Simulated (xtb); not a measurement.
Frequency calculation, with input and output: CH12Si4 (part 1 of 2)

- system: CH12Si4, SMILES [SiH3]C[SiH2][SiH2][SiH3]
- method: GFN2-xTB (xtb 6.7.1)

The geometry was optimised with GFN2-xTB.

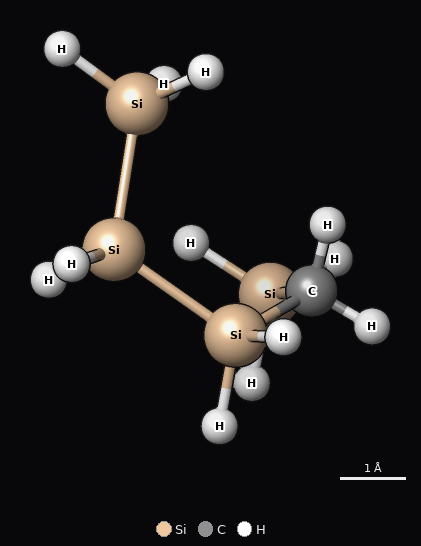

**Figure 1.** The structure as given in the input (ball-and-stick view, seen at a tilt).

Input file (coord)
```
$coord
      2.011235514439      2.220390401913     -3.443855786779  si
      2.940942973233      1.393521838822     -0.083223538529  c
      2.362932443493     -2.024028960303      0.898942717484  si
     -1.936742510606     -2.855527352400      0.899037203791  si
     -4.491595539317      0.447071406564      2.206765476554  si
      2.562015090723      4.886964039111     -3.956651867958  h
      3.440057437269      0.653391704851     -5.221785713872  h
     -0.700389193570      1.762320789304     -3.790072510072  h
      4.937570904728      1.832372936743      0.173722522637  h
      1.919980639881      2.634013656071      1.210766425309  h
      3.881497459981     -3.640519584569     -0.776091622123  h
      3.491741446777     -2.352709025159      3.425015217317  h
     -2.432209803222     -5.094059125109      2.481550552336  h
     -2.743901230218     -3.704014382356     -1.627828981014  h
     -3.646453324600      1.473891890902      4.640449266154  h
     -7.163214745268     -0.198761393788      2.541738329405  h
     -4.433410871940      2.565681159404      0.421484514837  h
$end
```

File .CHRG
```
0
```

File .UHF
```
0
```

File xcontrol
```
$hess
   step=0.005
$end
```

Launch command:
```bash
xtb coord --hess --gfn2 -I xcontrol > run.log
```

Log
```
* xtb version 6.7.1
   ID    Z sym.   atoms
    1   14 si     1, 3-5
    2    6 c      2
    3    1 h      6-17

           -------------------------------------------------
          |                Calculation Setup                |
           -------------------------------------------------

          program call               : xtb coord --hess --gfn2 -I xcontrol
          coordinate file            : coord
          omp threads                :                     1

           -------------------------------------------------
          |                 G F N 2 - x T B                 |
           -------------------------------------------------

      * Hamiltonian:
        H0-scaling (s, p, d)           1.850000    2.230000    2.230000
        zeta-weighting                 0.500000
      * Dispersion:
        s8                             2.700000
        a1                             0.520000
        a2                             5.000000
        s9                             5.000000
      * Repulsion:
        kExp                           1.500000    1.000000
        rExp                           1.000000
      * Coulomb:
        alpha                          2.000000
        third order                    shell-resolved
        anisotropic                    true
        a3                             3.000000
        a5                             4.000000
        cn-shift                       1.200000
        cn-exp                         4.000000
        max-rad                        5.000000

          ...................................................
          :                      SETUP                      :
          :.................................................:
          :  # basis functions                  56          :
          :  # atomic orbitals                  52          :
          :  # shells                           26          :
          :  # electrons                        32          :
          :  max. iterations                   250          :
          :  Hamiltonian                  GFN2-xTB          :
          :  restarted?                      false          :
          :  GBSA solvation                  false          :
          :  PC potential                    false          :
          :  electronic temp.          300.0000000     K    :
          :  accuracy                    1.0000000          :
          :  -> integral cutoff          0.2500000E+02      :
          :  -> integral neglect         0.1000000E-07      :
          :  -> SCF convergence          0.1000000E-05 Eh   :
          :  -> wf. convergence          0.1000000E-03 e    :
          :  Broyden damping             0.4000000          :
          :  net charge                          0          :
          :  unpaired electrons                  0          :
          ...................................................

 iter      E             dE          RMSdq      gap      omega  full diag
   1    -15.1098874 -0.151099E+02  0.554E+00    4.25       0.0  T
   2    -15.2943952 -0.184508E+00  0.221E+00    3.86       1.0  T
   3    -15.2966650 -0.226979E-02  0.190E+00    3.87       1.0  T
   4    -15.2987599 -0.209494E-02  0.952E-01    3.86       1.0  T
   5    -15.2986226  0.137283E-03  0.467E-01    3.89       1.0  T
   6    -15.2988377 -0.215072E-03  0.235E-01    3.89       1.0  T
   7    -15.2988882 -0.504887E-04  0.664E-02    3.89       1.0  T
   8    -15.2988914 -0.326577E-05  0.239E-02    3.88       1.0  T
   9    -15.2988921 -0.682290E-06  0.129E-02    3.88       1.9  T
  10    -15.2988923 -0.138421E-06  0.784E-03    3.89       3.1  T
  11    -15.2988923 -0.379130E-07  0.507E-03    3.89       4.8  T
  12    -15.2988923 -0.267164E-07  0.190E-03    3.89      12.8  T
  13    -15.2988923 -0.313277E-08  0.725E-04    3.89      33.4  T
  14    -15.2988923 -0.429679E-09  0.187E-04    3.89     130.0  T

   *** convergence criteria satisfied after 14 iterations ***

         #    Occupation            Energy/Eh            Energy/eV
      -------------------------------------------------------------
         1        2.0000           -0.7741287             -21.0651
       ...           ...                  ...                  ...
        10        2.0000           -0.4254706             -11.5776
        11        2.0000           -0.4237775             -11.5316
        12        2.0000           -0.4211785             -11.4609
        13        2.0000           -0.4108386             -11.1795
        14        2.0000           -0.3937824             -10.7154
        15        2.0000           -0.3800688             -10.3422
        16        2.0000           -0.3546369              -9.6502 (HOMO)
        17                         -0.2118622              -5.7651 (LUMO)
        18                         -0.2078981              -5.6572
        19                         -0.1929590              -5.2507
        20                         -0.1832119              -4.9854
        21                         -0.1772656              -4.8236
       ...                                ...                  ...
        52                          0.9001609              24.4946
      -------------------------------------------------------------
                  HL-Gap            0.1427747 Eh            3.8851 eV
             Fermi-level           -0.2832496 Eh           -7.7076 eV

 SCC (total)                   0 d,  0 h,  0 min,  0.040 sec
 SCC setup                      ...        0 min,  0.000 sec (  0.550%)
 Dispersion                     ...        0 min,  0.000 sec (  0.384%)
 classical contributions        ...        0 min,  0.000 sec (  0.149%)
 integral evaluation            ...        0 min,  0.006 sec ( 13.918%)
 iterations                     ...        0 min,  0.021 sec ( 50.915%)
 molecular gradient             ...        0 min,  0.013 sec ( 33.405%)
 printout                       ...        0 min,  0.000 sec (  0.613%)

         :::::::::::::::::::::::::::::::::::::::::::::::::::::
         ::                     SUMMARY                     ::
         :::::::::::::::::::::::::::::::::::::::::::::::::::::
         :: total energy             -15.139497341660 Eh    ::
         :: gradient norm              0.000128106155 Eh/a0 ::
         :: HOMO-LUMO gap              3.885096761326 eV    ::
         ::.................................................::
         :: SCC energy               -15.298822003019 Eh    ::
         :: -> isotropic ES            0.035707411353 Eh    ::
         :: -> anisotropic ES          0.004777388157 Eh    ::
         :: -> anisotropic XC          0.010162916038 Eh    ::
         :: -> dispersion             -0.014812753709 Eh    ::
         :: repulsion energy           0.159324661359 Eh    ::
         :: add. restraining           0.000000000000 Eh    ::
         :: total charge               0.000000000000 e     ::
         :::::::::::::::::::::::::::::::::::::::::::::::::::::

           -------------------------------------------------
          |                Numerical Hessian                |
           -------------------------------------------------
step length          :   0.00500
SCC accuracy         :   0.30000
Hessian scale factor :   1.00000
frozen atoms in %    :   0.00000    0
RMS gradient         :   0.00013
estimated CPU  time      0.04 min

writing file <hessian>.

 projected vibrational frequencies (cm⁻¹)
eigval :       -0.00    -0.00    -0.00    -0.00     0.00     0.00
eigval :       27.76    42.21    61.06    69.62   107.93   143.97
eigval :      196.47   323.19   378.51   392.05   432.66   454.93
eigval :      485.75   494.34   516.67   551.90   561.23   601.60
eigval :      637.13   703.94   734.23   788.24   792.28   793.37
eigval :      799.41   815.22   821.53   823.41   831.68   847.89
eigval :     1023.19  1136.07  1461.78  2135.46  2143.53  2156.30
eigval :     2183.54  2212.86  2220.45  2232.80  2234.47  2238.73
eigval :     2255.47  2956.79  2975.93
           -------------------------------------------------
          |                Property Printout                |
           -------------------------------------------------

    * Orbital Energies and Occupations

         #    Occupation            Energy/Eh            Energy/eV
      -------------------------------------------------------------
         1        2.0000           -0.7741292             -21.0651
       ...           ...                  ...                  ...
         4        2.0000           -0.6158955             -16.7594
         5        2.0000           -0.5402156             -14.7000
         6        2.0000           -0.4672132             -12.7135
         7        2.0000           -0.4355594             -11.8522
         8        2.0000           -0.4289918             -11.6735
         9        2.0000           -0.4267770             -11.6132
        10        2.0000           -0.4254710             -11.5777
        11        2.0000           -0.4237777             -11.5316
        12        2.0000           -0.4211787             -11.4609
        13        2.0000           -0.4108385             -11.1795
        14        2.0000           -0.3937823             -10.7154
        15        2.0000           -0.3800691             -10.3422
        16        2.0000           -0.3546373              -9.6502 (HOMO)
        17                         -0.2118627              -5.7651 (LUMO)
        18                         -0.2078986              -5.6572
        19                         -0.1929595              -5.2507
        20                         -0.1832122              -4.9855
        21                         -0.1772661              -4.8237
        22                         -0.1730208              -4.7081
        23                         -0.1662856              -4.5249
        24                         -0.1612000              -4.3865
        25                         -0.1541587              -4.1949
        26                         -0.1353438              -3.6829
        27                         -0.1295863              -3.5262
       ...                                ...                  ...
        52                          0.9001607              24.4946
      -------------------------------------------------------------
                  HL-Gap            0.1427746 Eh            3.8851 eV
             Fermi-level           -0.2832500 Eh           -7.7076 eV

     #   Z          covCN         q      C6AA      α(0)
     1  14 si       3.672     0.447    98.671    19.035
     2   6 c        3.598    -0.258    26.458     7.443
     3  14 si       3.690     0.374   100.382    19.192
     4  14 si       3.713     0.285   102.560    19.392
     5  14 si       3.694     0.364   100.623    19.213
     6   1 h        0.918    -0.106     5.789     3.763
     7   1 h        0.918    -0.113     6.057     3.849
     8   1 h        0.917    -0.124     6.493     3.985
     9   1 h        0.925     0.008     2.925     2.674
    10   1 h        0.924     0.000     3.058     2.735
    11   1 h        0.916    -0.112     5.997     3.830
    12   1 h        0.915    -0.119     6.271     3.917
    13   1 h        0.915    -0.137     7.038     4.150
    14   1 h        0.915    -0.134     6.916     4.113
    15   1 h        0.917    -0.131     6.809     4.081
    16   1 h        0.918    -0.113     6.054     3.848
    17   1 h        0.917    -0.131     6.781     4.073

 Mol. C6AA /au·bohr⁶  :       5415.183354
 Mol. C8AA /au·bohr⁸  :     215835.520869
 Mol. α(0) /au        :        129.293331

Wiberg/Mayer (AO) data.
largest (>0.10) Wiberg bond orders for each atom

 ---------------------------------------------------------------------------
     #   Z sym  total        # sym  WBO       # sym  WBO       # sym  WBO
```

Timing: the xtb run behind this (17 atoms in its input) took 3 s of wall time on one thread of Intel Xeon at 2.5 GHz (Skylake/Cascade Lake). The host was shared, so the time is rough.
